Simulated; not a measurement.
# SnIr3: one candidate of a structure search, part 2 of 3

Aim: relax a trial structure of SnIr3 and see where it ends.

DFT PBE, scalar-relativistic, plane waves, PAW.

## (4) Spin check on a coarse mesh

input.yaml reads:

```yaml
crystal:
  lattice:
    - [4.6071065657, 0.0, 0.0]
    - [-2.3035532828, 3.9898713238, 0.0]
    - [0.0, 0.0, 5.0057686454]
  atoms:
    - { symbol: Sn, position: [0.0, 0.0, 0.5] }
    - { symbol: Ir, position: [0.3333333333, 0.6666666667, 0.5], spin: 1.0 }
    - { symbol: Ir, position: [0.6666666667, 0.3333333333, 0.5], spin: 1.0 }
    - { symbol: Ir, position: [0.0, 0.0, 0.0], spin: 1.0 }
basis:
  ecutwfc: 420
kpoints:
  mp_grid: { grid: [6, 6, 4] }
hamiltonian:
  xc: pbe
scf:
  occupations: { method: gaussian, width: 0.1 }
  lower_state_search: "off"
output:
  forces: true
  stress: true
  eigenvalues: true
  populations: true
magnetization:
  spin_polarized: true
```

Started as:

```bash
$ dft run input.yaml --threads 1 --pin off --max-ram 2560MiB --backend cpu --events-out ev --progress --plain --runs-dir out
```

Output, cut to the lines that bear on the results:

```text
[...]
SCF converged after 16 iterations
Magnetization: 2.1529 μB (33.5764 up, 31.4236 down)
Absolute magnetization: 2.2665 μB (∫|ρ↑−ρ↓|, with the PAW one-centre terms)
Spin contamination: 0.0122 ħ² per cell (⟨S²⟩ above its minimum at these occupations)
[...]
        0.517567      -0.000000       0.000000
       -0.000000       0.517567       0.000000
        0.000000       0.000000       1.225085
  P = ⅓ Tr σ = 0.7534 GPa (7.534 kbar)
--- Band table (eV; the first three rows and the last of 42) ---
[...]
--- Löwdin populations: 4 sites ---
  site symbol       q [e]    m [muB]
     0     Sn     14.2318    -0.0379
     1     Ir     16.7653     0.6666
     2     Ir     16.7653     0.6666
     3     Ir     16.8404     0.8875
  spilling = 0.006110 (of n_electrons = 65.000000)
```

Wall time 20 s (1 thread of Intel Xeon at 2.70GHz, shared host); peak memory 0.45 GiB.

By site:

| atom | moment in the atom's sphere (μB) | Löwdin electrons |
| --- | --- | --- |
| Sn1 | -0.02 | 14.23 |
| Ir2 | 0.60 | 16.77 |
| Ir3 | 0.60 | 16.77 |
| Ir4 | 0.73 | 16.84 |

The Löwdin counts miss 0.40 of the 65 electrons, which the atomic orbitals do not span, so they are no charges.

The same cell is solved with trial moments on Ir. The largest site moment that stays is 0.73 μB and the cell's total 2.15 μB. The workflow keeps spin only above 0.25 μB on a site, so spin is kept from here on.

## (5) Relaxation on the finer mesh

The end of the coarse run is made exact in the group found at a tolerance of 0.06 Å and reduced to its primitive cell.

input.yaml reads:

```yaml
crystal:
  lattice:
    - [4.6071065657, 0.0, 0.0]
    - [-2.3035532828, 3.9898713238, 0.0]
    - [0.0, 0.0, 5.0057686454]
  atoms:
    - { symbol: Sn, position: [0.0, 0.0, 0.5] }
    - { symbol: Ir, position: [0.3333333333, 0.6666666667, 0.5], spin: 0.66 }
    - { symbol: Ir, position: [0.6666666667, 0.3333333333, 0.5], spin: 0.66 }
    - { symbol: Ir, position: [0.0, 0.0, 0.0], spin: 0.8 }
basis:
  ecutwfc: 420
kpoints:
  mp_grid: { grid: [12, 12, 10] }
hamiltonian:
  xc: pbe
scf:
  occupations: { method: gaussian, width: 0.1 }
output:
  forces: true
  stress: true
  eigenvalues: true
  populations: true
  write_density: true
  write_potential: true
  elf: true
  volumetric_format: npy
magnetization:
  spin_polarized: true
relax:
  adjacent_minimum: "off"
  f_tol: 0.01
  max_steps: 80
  cell: { stress_tol: 0.05 }
```

Started as:

```bash
$ dft run input.yaml --threads 1 --pin off --max-ram 2560MiB --backend cpu --events-out ev --progress --plain --runs-dir out
```

Output:

```text
Warning: RAYON_NUM_THREADS=1 ignored (pool sized by the plan → 1); use --threads N
[... 9 set-up lines as earlier in the session ...]
Crystal: 4 atoms, lattice volume = 92.015 Å³
Basis set: ecut = 420 eV, 1835 PW (Γ), exchange–correlation on 64×64×72 points (8 copies of the dense FFT grid, shifted against one another)
Bands: 41, of which v1, the nominal top of the filled ones, is band 33 counted from 1 (32 counted from 0)
[... 1 set-up line as earlier in the session ...]
Space group: P6/mmm (ITA 191), of the structure as read, at distance tolerance 4.5e-5 Å
Magnetic group: BNS 191.233 (UNI 1463), of the structure as read, at distance tolerance 4.5e-5 Å
k-points: 114 of 1440
[... 5 set-up lines as earlier in the session ...]
Initial density: superposition of atomic densities (chi_scale 0.1, normalization cell)
Starting moments: Σ|m| = 2.12 μB on 3 of 4 sites
[... 2 set-up lines as earlier in the session ...]
iter 1 solved again at ethr=7.55e-4 eV; its pass at ethr=3.10e-3 eV (dr2=4.91e-1 eV) is discarded
SCF iter   1: F=—  HF=-41821.560121 eV  |F-HF|=—  |Δ(HF+E_count)|=         —  Δρ=1.68e-2 (↑1.68e-2 ↓1.67e-2)  dr2=4.94e-1  dr2_m=7.20e-2  M=2.057 μB ∫|m|=2.093 μB  β_m=0.30  ethr=7.55e-4  ⟨swp⟩=1.1  Hψ=47102  notcnv=0
Mixer restart at iter 1: flushing history
preconditioner: auto → Kerker (q_TF=auto, 2.575 Å⁻¹)  [metal: Δε(μ)=0.001 eV  Ē_g=10.841 eV  σ=0.100 eV  W_gap=0.01  n_scr=22 (ndim 8)  ℏωp=24.8 eV  f_vac=0.052  D(μ)=7.75/eV (n_scr^D=84)]
spin=Collinear: Kerker preconditioning applied to the charge; magnetization (m = ρ↑ − ρ↓) channel mixes plain (no charge-response kernel on spin).
SCF iter   2: F=—  HF=-41822.267267 eV  |F-HF|=—  |Δ(HF+E_count)|=   7.07e-1  Δρ=1.32e-2 (↑1.32e-2 ↓1.26e-2)  dr2=3.43e-1  dr2_m=3.96e-2  M=2.042 μB ∫|m|=2.092 μB  β_m=0.65  ethr=7.55e-4  ⟨swp⟩=2.0  Hψ=10559  notcnv=0
SCF iter   3: F=—  HF=-41823.365515 eV  |F-HF|=—  |Δ(HF+E_count)|=    1.10e0  Δρ=3.40e-3 (↑3.18e-3 ↓3.40e-3)  dr2=7.53e-2  dr2_m=3.04e-4  M=1.986 μB ∫|m|=2.099 μB  β_m=0.82  ethr=5.28e-4  ⟨swp⟩=2.5  Hψ=16296  notcnv=0
SCF iter   4: F=—  HF=-41823.351638 eV  |F-HF|=—  |Δ(HF+E_count)|=         —  Δρ=1.35e-3 (↑1.06e-3 ↓1.35e-3)  dr2=8.70e-3  dr2_m=1.60e-4  M=1.964 μB ∫|m|=2.086 μB  β_m=0.82  ethr=1.16e-4  ⟨swp⟩=2.0  Hψ=13477  notcnv=0  defer=16
Mixer restart at iter 4: flushing history
SCF iter   5: F=—  HF=-41823.352893 eV  |F-HF|=—  |Δ(HF+E_count)|=   1.25e-3  Δρ=8.05e-4 (↑6.09e-4 ↓8.05e-4)  dr2=3.12e-3  dr2_m=1.02e-4  M=1.958 μB ∫|m|=2.080 μB  β_m=0.91  ethr=1.34e-5  ⟨swp⟩=2.1  Hψ=11188  notcnv=0  defer=16
SCF iter   6: F=—  HF=-41823.353520 eV  |F-HF|=—  |Δ(HF+E_count)|=   6.27e-4  Δρ=2.53e-4 (↑2.09e-4 ↓2.53e-4)  dr2=4.84e-4  dr2_m=5.30e-6  M=1.950 μB ∫|m|=2.072 μB  β_m=0.96  ethr=4.79e-6  ⟨swp⟩=2.3  Hψ=11754  notcnv=0  defer=13
SCF iter   7: F=—  HF=-41823.353648 eV  |F-HF|=—  |Δ(HF+E_count)|=   1.29e-4  Δρ=1.34e-4 (↑8.01e-5 ↓1.34e-4)  dr2=1.09e-4  dr2_m=2.17e-6  M=1.946 μB ∫|m|=2.067 μB  β_m=0.98  ethr=7.45e-7  ⟨swp⟩=2.1  Hψ=11586  notcnv=0  defer=12
SCF iter   8: F=—  HF=-41823.353654 eV  |F-HF|=—  |Δ(HF+E_count)|=   5.02e-6  Δρ=1.12e-4 (↑3.96e-5 ↓1.12e-4)  dr2=2.64e-5  dr2_m=1.81e-6  M=1.945 μB ∫|m|=2.066 μB  β_m=0.85  ethr=1.67e-7  ⟨swp⟩=2.0  Hψ=12782  notcnv=0  defer=11
SCF iter   9: F=—  HF=-41823.353668 eV  |F-HF|=—  |Δ(HF+E_count)|=   1.45e-5  Δρ=5.03e-5 (↑1.12e-5 ↓5.03e-5)  dr2=6.64e-6  dr2_m=4.78e-7  M=1.944 μB ∫|m|=2.065 μB  β_m=0.93  ethr=4.05e-8  ⟨swp⟩=2.5  Hψ=14473  notcnv=0  defer=11
SCF iter  10: F=—  HF=-41823.353670 eV  |F-HF|=—  |Δ(HF+E_count)|=   1.71e-6  Δρ=9.22e-6 (↑7.04e-6 ↓9.22e-6)  dr2=1.93e-7  dr2_m=1.43e-8  M=1.944 μB ∫|m|=2.065 μB  β_m=0.96  ethr=1.02e-8  ⟨swp⟩=2.0  Hψ=11617  notcnv=0  defer=11
SCF iter  11: F=—  HF=-41823.353670 eV  |F-HF|=—  |Δ(HF+E_count)|=   1.60e-7  Δρ=5.46e-6 (↑2.35e-6 ↓5.46e-6)  dr2=7.12e-8  dr2_m=4.97e-9  M=1.944 μB ∫|m|=2.065 μB  β_m=0.98  ethr=2.97e-10  ⟨swp⟩=2.0  Hψ=14100  notcnv=0  defer=11
SCF iter  12: F=—  HF=-41823.353670 eV  |F-HF|=—  |Δ(HF+E_count)|=   3.99e-8  Δρ=2.52e-6 (↑6.88e-7 ↓2.52e-6)  dr2=1.27e-8  dr2_m=1.24e-9  M=1.944 μB ∫|m|=2.065 μB  β_m=0.99  ethr=1.10e-10  ⟨swp⟩=2.0  Hψ=11579  notcnv=0  defer=11
SCF iter  13: F=-41823.353670 eV  HF=-41823.353670 eV  |F-HF|=2.47e-10  |Δ(HF+E_count)|=   6.64e-9  Δρ=2.69e-7 (↑2.37e-7 ↓2.69e-7)  dr2=2.05e-10  dr2_m=1.25e-11  M=1.944 μB ∫|m|=2.065 μB  ethr=1.96e-11  ⟨swp⟩=10.7  Hψ=55974  notcnv=0
SCF 1 converged in 13 iterations: F = -41823.353670 eV  dr2 = 2.05e-10
relax step   1: F+E_penalty+E_count = -41823.35366997 eV  Δ(F+E_penalty+E_count) = +0.000e0 eV  max|allowed force component| = 9.599e-17 eV/Å  Δτ_max = 0.0000 Å  P = +0.604 GPa  Ω = 92.015 Å³  (13 SCF iters, dr2 threshold 1.00e-7 eV, accepted)
[... 18 lines left out ...]
relax step   2: F+E_penalty+E_count = -41823.35394041 eV  Δ(F+E_penalty+E_count) = -2.704e-4 eV  max|allowed force component| = 5.320e-17 eV/Å  Δτ_max = 0.0000 Å  P = -0.514 GPa  Ω = 92.991 Å³  energy of the carried Pulay correction = -5.154e-4 eV  (9 SCF iters, dr2 threshold 4.00e-7 eV, accepted)
[... 13 lines left out ...]
relax step   3: F+E_penalty+E_count = -41823.35485605 eV  Δ(F+E_penalty+E_count) = -9.156e-4 eV  max|allowed force component| = 1.099e-16 eV/Å  Δτ_max = 0.0000 Å  P = +0.001 GPa  Ω = 92.568 Å³  energy of the carried Pulay correction = -2.877e-4 eV  (8 SCF iters, dr2 threshold 4.00e-7 eV, accepted)
[... 14 lines left out ...]
relax step   4: F+E_penalty+E_count = -41823.35512323 eV  Δ(F+E_penalty+E_count) = -2.672e-4 eV  max|allowed force component| = 1.434e-16 eV/Å  Δτ_max = 0.0000 Å  P = -0.000 GPa  Ω = 92.568 Å³  stress off target by 2.76e-2 GPa  SCF on the basis re-selected at this cell (its energy is not comparable with the rows above)  (9 SCF iters)
basis re-selected at this cell: Δ(F+E_penalty+E_count) = -2.672e-4 eV, ΔP = -0.002 GPa vs the last step (what re-selecting the basis moved, of the pressure what is left beyond the Pulay correction that the steps carried, after the strain that the cell walked since its last selection, with what the two solves' SCF thresholds leave and, on support functions, any second-order correction that the steps lacked; it is no measure of the basis error at this ecutwfc). This SCF's stress stands 2.76e-2 GPa from its target on what of the cell is left free (relax.cell.stress_tol is 5.00e-2 GPa) and its largest allowed force component is 1.43e-16 eV/Å (relax.f_tol is 1.00e-2 eV/Å): within both
SCF converged after 9 iterations
Magnetization: 1.9754 μB (33.4877 up, 31.5123 down)
Absolute magnetization: 2.0980 μB (∫|ρ↑−ρ↓|, with the PAW one-centre terms)
Spin contamination: 0.0141 ħ² per cell (⟨S²⟩ above its minimum at these occupations)
Per-site moments (μB) at R_I (Å): [(-0.016917125810232855, 1.0370205301013724), (0.5541112811204034, 1.0980753652133481), (0.5541112811204034, 1.098075365213348), (0.674465927342666, 1.0370205301013724)]
Free energy (F): -41823.355123 eV
Harris-Foulkes:  -41823.355123 eV  (|F-HF|=2.18e-11)
Internal energy: -41823.325074 eV  (E = F + TS)
E sigma→0 (E₀):  -41823.340099 eV
Entropy (-TS):   -0.030049 eV (-7.512 meV/atom)
Fermi energy:    12.958075 eV
--- Per-component energies (eV) ---
  E_band       = -874.480116
  E_kinetic    = 2060.289676
  E_local      = -7016.561671  (includes V_loc(G=0)·N_el)
  E_nonlocal   = 193.322049
  E_hartree    = 2968.857963
  E_xc         = -1179.429346
  E_vxc        = -986.922292  (∫ρ·V_xc dr)
  E_paw        = -31814.117023  (= ΣΔE_a)
  E_vpaw       = -1062.323945  (= ΣTr[D̂ρ^β])
  E_aug_tail   = 0.000194  (compensation charges beyond the density's cutoff)
  E_ewald      = -7035.686916
  E_smearing   = -0.030049  (= −TS)
  E_closure    = -0.000000  (closes the sum)
  Σ components = -41823.355123   (vs F -41823.355123, Δ=0.00e0)
--- Forces (eV/Å), atoms counted from 1 ---
  atom   1  Sn    -0.00000000    -0.00000000     0.00000000
  atom   2  Ir    -0.00000000    -0.00000000     0.00000000
  atom   3  Ir     0.00000000     0.00000000    -0.00000000
  atom   4  Ir    -0.00000000    -0.00000000     0.00000000
  max |Σ_I F_I| component: 1.85e-17 eV/Å
--- Stress (GPa, compression-positive) ---
        0.013244       0.000000      -0.000000
        0.000000       0.013244      -0.000000
       -0.000000      -0.000000      -0.027617
  P = ⅓ Tr σ = -0.0004 GPa (-0.004 kbar)
--- Band table (eV; the first three rows and the last of 228) ---
  k-point 0 ↑: bands = ["-78.9406", "-78.8965", "-77.9258", "-36.2078", "-36.2078", "-35.8649", "-35.8649", "-35.5780", "-35.5022", "-35.0588", "-34.8896", "-34.8896", "-8.4334", "-8.2921", "-8.2921", "-8.2215", "-8.2215", "2.4070", "8.1893", "8.1893", "9.6300", "9.9598", "9.9598", "10.1198", "10.1198", "10.7722", "11.0029", "11.0029", "11.6046", "11.8636", "11.8636", "12.2786", "12.7178", "12.7178", "14.6639", "17.2936", "18.1066", "18.1066", "18.7342", "18.7342", "18.9993"]
[... 3 lines left out ...]
--- Relaxed structure (3 steps of the walk, 3 accepted, 1 SCFs on fresh bases) ---
  F+E_penalty+E_count = -41823.35512323 eV   max|allowed force component| = 1.434e-16 eV/Å   (the final SCF, on the basis selected at the relaxed cell)
  cell:  # Å, volume = 92.5682 Å³
    - [4.610720783246714, -2.8890266450683762e-11, 0.0]
    - [-2.3053603915983376, 3.9930013280629844, 0.0]
    - [0.0, 0.0, 5.02797832776423]
  atoms:
    - { symbol: Sn, position: [3.3301336608417926e-35, 1.6090159206484477e-35, 0.5] }
    - { symbol: Ir, position: [0.33333333333333337, 0.6666666666666667, 0.5] }
    - { symbol: Ir, position: [0.6666666666666669, 0.3333333333333333, 0.5] }
    - { symbol: Ir, position: [8.501674330146126e-35, 8.045079603736883e-36, 0.0] }
--- Löwdin populations: 4 sites ---
  site symbol       q [e]    m [muB]
     0     Sn     14.2234    -0.0463
     1     Ir     16.7692     0.6154
     2     Ir     16.7692     0.6154
     3     Ir     16.8428     0.8212
  spilling = 0.006082 (of n_electrons = 65.000000)
```

Run time: 4.4 min. Hardware: 1 thread of Intel Xeon at 2.70GHz, shared host; peak memory 0.86 GiB.

The steps of the relaxation:

| step | E - E(step 1) (eV/cell) | largest force component (eV/Å) | pressure (GPa) | volume (Å³) |
| --- | --- | --- | --- | --- |
| 1 | 0.0000 | 0.0000 | 0.60 | 92.01 |
| 2 | -0.0003 | 0.0000 | -0.51 | 92.99 |
| 3 | -0.0012 | 0.0000 | 0.00 | 92.57 |
| 4 | -0.0015 | 0.0000 | 0.00 | 92.57 |

Step 1 is the start. Step 4 repeats the geometry before it on a plane-wave basis chosen anew for that cell, so its energy need not be comparable with the rows above.

|  | before | after | change |
| --- | --- | --- | --- |
| a (Å) | 4.607 | 4.611 | +0.1 % |
| b (Å) | 4.607 | 4.611 | +0.1 % |
| c (Å) | 5.006 | 5.028 | +0.4 % |
| volume (Å³/atom) | 23.00 | 23.14 | +0.6 % |
| shortest distance (Å) | 2.503 | 2.514 | +0.4 % |
| space group (0.01 Å) | P6/mmm | P6/mmm | same |

Forces and stress were held to the start's 24 operations: a distortion of lower symmetry was not tested.

By site:

| atom | moment in the atom's sphere (μB) | Löwdin electrons |
| --- | --- | --- |
| Sn1 | -0.02 | 14.22 |
| Ir2 | 0.55 | 16.77 |
| Ir3 | 0.55 | 16.77 |
| Ir4 | 0.67 | 16.84 |

The Löwdin counts miss 0.40 of the 65 electrons, which the atomic orbitals do not span, so they are no charges.

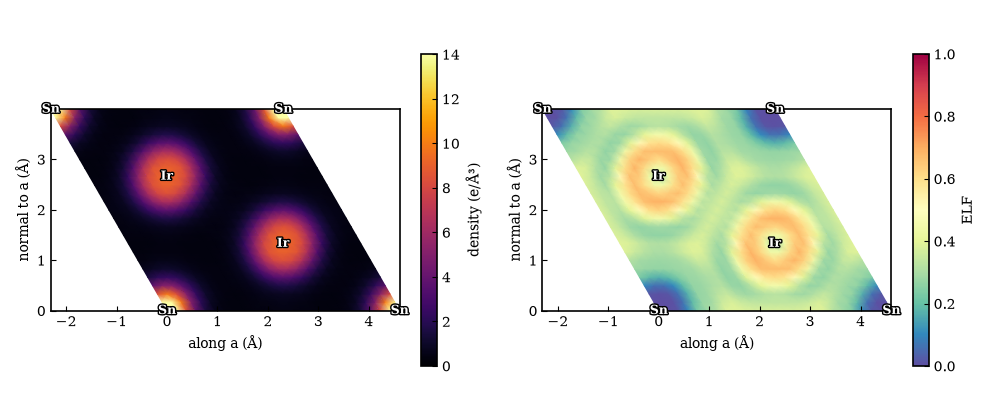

Density (left) and ELF (right) in a lattice plane of the grid's cell (edges 4.61 and 4.61 Å, at 0.500 of the third edge), which holds Sn and Ir. Only atoms in the plane are labelled; the density scale stops at 14.02 e/Å³. Both are smooth fields of the valence electrons: close to the nuclei they are not physical.

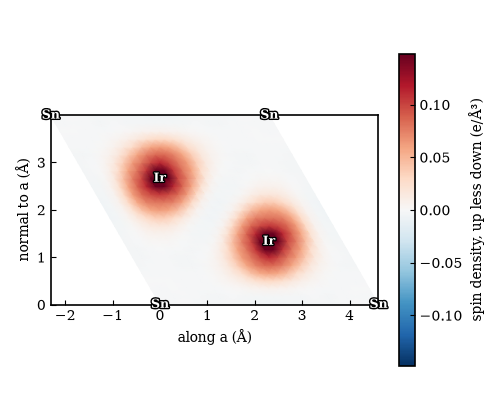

Spin density in a lattice plane of the grid's cell (edges 4.61 and 4.61 Å, at 0.500 of the third edge), which holds Sn and Ir.

(Continued in part 3 of 3.)
